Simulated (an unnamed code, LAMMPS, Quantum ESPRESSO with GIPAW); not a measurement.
# From local structure to NMR parameters in Si6K6O15

The model is a silicate glass of 27 atoms, Si6K6O15, relaxed by DFT.

```xyz
27
Lattice="7.0456 -0.2075 0.2132 -0.2075 7.5780 -0.3308 0.2132 -0.3308 7.9538" Properties=species:S:1:pos:R:3 pbc="T T T"
Si    6.4344    5.9195    1.2191
Si    5.7436    3.4309    7.1562
Si    1.1623    1.9754    2.8136
Si    6.8820   -0.2467    5.2838
Si    6.6837    0.9796    0.2015
Si    0.5840    4.3653    4.6393
K     3.3098    7.0718    2.3023
K     4.3783    5.0275    4.6536
K     5.1199    2.8734    2.4024
K     1.9462    4.0494    0.6908
K     3.2248    1.8674    5.5834
K     2.5492    6.2826    6.9042
O     6.3233    3.4134    5.5955
O     5.3533    5.4386    2.2988
O     2.7534    1.9729    2.8061
O     0.9438    6.4711    1.2469
O     0.6582    0.4586    6.5355
O     5.8642   -0.3013    0.7861
O     0.1810    5.9827    4.4984
O     1.9845    4.2288    5.3621
O     0.5799    1.7866    1.2261
O     5.3009   -0.1059    5.3924
O     0.5655    3.5139    3.1764
O     4.2191    3.8543    7.1744
O     0.5278    0.9155    3.9003
O     5.8713    1.8795    7.7967
O     6.5663    4.7114    0.0322
```

Atoms are numbered through the whole cell, in this order.

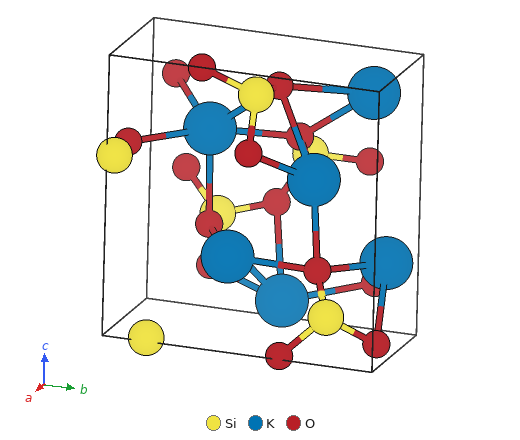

The relaxed model (silicon yellow, potassium blue, oxygen red). Bonds to atoms that aren't drawn are left out.

| atom | surroundings | further | mean bond (Å) | bridge angle (°) |
| --- | --- | --- | --- | --- |
| Si1 | Q2 | next 2 Si | 1.663 | 130 |
| Si2 | Q3 | next 3 Si | 1.641 | 138 |
| Si3 | Q3 | next 3 Si | 1.657 | 154 |
| Si4 | Q3 | next 3 Si | 1.668 | 155 |
| Si5 | Q4 | next 4 Si | 1.652 | 137 |
| Si6 | Q3 | next 3 Si | 1.656 | 143 |
| K7 | K[5] | - | 2.836 | - |
| K8 | K[6] | - | 2.702 | - |
| K9 | K[6] | - | 2.811 | - |
| K10 | K[7] | - | 2.846 | - |
| K11 | K[6] | - | 2.916 | - |
| K12 | K[7] | - | 3.036 | - |
| O13 | bridging Si-O-Si | near 1 K | 1.671 | 133 |
| O14 | non-bridging Si-O | near 3 K | 1.602 | - |
| O15 | non-bridging Si-O | near 4 K | 1.591 | - |
| O16 | non-bridging Si-O | near 3 K | 1.611 | - |
| O17 | bridging Si-O-Si | near 2 K | 1.711 | 123 |
| O18 | bridging Si-O-Si | near 1 K | 1.685 | 123 |
| O19 | bridging Si-O-Si | near 2 K | 1.671 | 166 |
| O20 | non-bridging Si-O | near 4 K | 1.582 | - |
| O21 | bridging Si-O-Si | near 2 K | 1.684 | 158 |
| O22 | non-bridging Si-O | near 4 K | 1.591 | - |
| O23 | bridging Si-O-Si | near 2 K | 1.691 | 130 |
| O24 | non-bridging Si-O | near 4 K | 1.582 | - |
| O25 | bridging Si-O-Si | near 1 K | 1.653 | 175 |
| O26 | bridging Si-O-Si | near 1 K | 1.662 | 145 |
| O27 | bridging Si-O-Si | near 3 K | 1.665 | 136 |

**Question.** What NMR parameters does DFT with PBE give for these sites (GIPAW shieldings, PAW field gradients)?

Reference lines, from the same functional and files: 29Si: δ = (307.6 − σ) / 1.246, zero at TMS, fitted to 11 measured sites in Al2Si2O5(OH)4, Al2SiO5, BaSiO3, Li2Si2O5, LiAlSi2O6, Mg3Si4O10(OH)2, Na2Si2O5, SiO2 and SrLi2SiO4 and others, with a scatter of 1.4 ppm (standard error over the points kept). Those crystals were relaxed in atoms and cell by the unnamed code on the PAW set used for this model (soft_1). The σ that goes into the line is σ_iso plus the shape term of a spherical sample, 8.3 ppm here. The silicon line rests on four-coordinate oxides alone.

σ_iso holds no macroscopic shape term. C_Q is for 17O and 39K.

| atom | σ_iso (ppm) | span (ppm) | δ_iso (ppm) | C_Q (MHz) | η_Q |
| --- | --- | --- | --- | --- | --- |
| Si1 | 404.2 | 191.1 | -84.1 | - | - |
| Si2 | 411.5 | 123.3 | -90.0 | - | - |
| Si3 | 423.2 | 122.3 | -99.4 | - | - |
| Si4 | 427.3 | 146.8 | -102.7 | - | - |
| Si5 | 417.7 | 44.0 | -95.0 | - | - |
| Si6 | 416.5 | 122.5 | -94.1 | - | - |
| K7 | 1167.0 | 124.8 | - | -7.97 | 0.79 |
| K8 | 1123.1 | 61.7 | - | -7.04 | 0.38 |
| K9 | 1152.5 | 80.7 | - | -5.60 | 0.25 |
| K10 | 1144.0 | 98.4 | - | -5.24 | 0.67 |
| K11 | 1180.9 | 36.3 | - | 4.99 | 0.44 |
| K12 | 1188.8 | 48.3 | - | -2.94 | 0.79 |
| O13 | 176.4 | 63.4 | - | -5.32 | 0.34 |
| O14 | 132.4 | 41.7 | - | -3.52 | 0.08 |
| O15 | 148.1 | 64.3 | - | -3.05 | 0.20 |
| O16 | 132.3 | 39.8 | - | -3.64 | 0.41 |
| O17 | 174.5 | 59.1 | - | -5.72 | 0.60 |
| O18 | 176.7 | 64.6 | - | -4.73 | 0.61 |
| O19 | 187.1 | 88.1 | - | -7.13 | 0.08 |
| O20 | 143.0 | 57.7 | - | -2.48 | 0.45 |
| O21 | 174.3 | 73.0 | - | -6.99 | 0.24 |
| O22 | 169.1 | 55.4 | - | -3.75 | 0.22 |
| O23 | 164.4 | 47.7 | - | -6.05 | 0.32 |
| O24 | 152.5 | 51.7 | - | -2.50 | 0.13 |
| O25 | 191.6 | 91.5 | - | -6.99 | 0.16 |
| O26 | 179.0 | 70.0 | - | -5.97 | 0.29 |
| O27 | 169.7 | 75.1 | - | -4.98 | 0.21 |

Non-bridging oxygens have smaller couplings than bridging ones (mean P_Q 3.2 against 6.1 MHz), as their bonds to the modifiers are more ionic. The 39K shift (read from the shieldings) falls as the mean bond lengthens (correlation -0.92 over 6 atoms). The mean 29Si shift doesn't fall clearly at every step from Q2 to Q4 here (-12.4 and +1.5 ppm per bridge), as the usual order would have it; the classes hold few atoms. Over the 9 sites of class bridging Si-O-Si, σ_iso rises with the mean bridging angle, by 0.33 ppm for each degree (correlation +0.75). A cell this small, quenched at 20 K/ps, samples local units but gives no reliable shares of them. Strain and the lack of motion tend to raise the couplings of tetrahedral and modifier sites above measured ones. In tests on four oxide crystals this set-up gave field gradients 4 to 9 % above those of a second PAW code at oxygen, and 6 % below at Al in corundum. The k mesh (2×2×2, shifted) is coarse and was not converged for this cell.

Wall times in the study that this comes from, which may hold more runs than are used here (PBE, K2Si2O5, 27 atoms, k-mesh 2×2×2), on shared hosts:

| program | run | cutoff | hardware | wall time |
| --- | --- | --- | --- | --- |
| unnamed code | SCF and fields at the nuclei | 420 eV | 8 threads of Arm Neoverse V1 | 6.5 s |

Each time is that of one step. Some steps read the files of earlier runs, which need not all be listed here.

[Logs are printed without paths, hosts, clocks, repeated set-up lines and the standing remarks that a program may print on its own settings, such as how far it seeks lower states.]

[Hosts, paths, dates, database ids (printed as entryN), source tags and the programs' standing remarks are cut or masked in the printed files.]

[Where a shifted k mesh is named, it is that of the shielding runs; field gradients and relaxations by the unnamed code can have run on the unshifted mesh.]

[This study's Quantum ESPRESSO runs used a patched development version (8.0dev).]
